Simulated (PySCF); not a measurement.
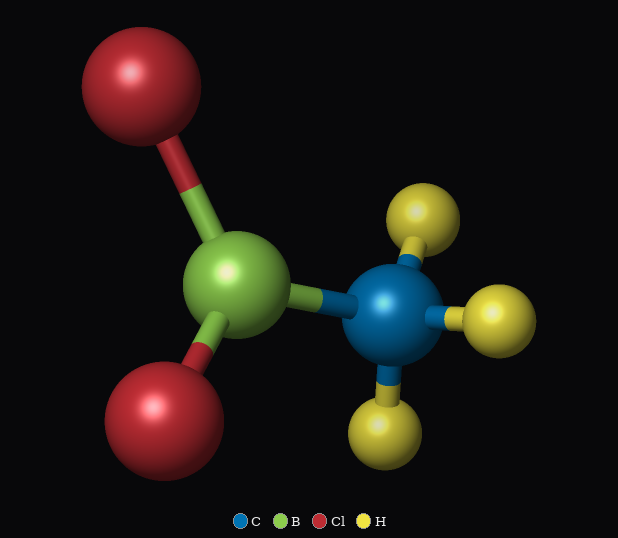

Geometry: a frame of a GFN2-xTB molecular-dynamics simulation, not a minimum. Properties computed with PBE0/pcSseg-1, gas phase (PySCF 2.14.0).

Predict the main results.

The species is CH₃BCl₂ (`CB(Cl)Cl`).
- dipole moment: 1.71 D
- HOMO energy (Kohn–Sham orbital): −8.86 eV
- LUMO energy (Kohn–Sham orbital): −1.16 eV
- HOMO–LUMO gap: 7.71 eV

Timing: the PBE0/pcSseg-1 NMR shielding run behind this (7 atoms in its input) needed 11 s of wall time on one thread (processor not recorded).
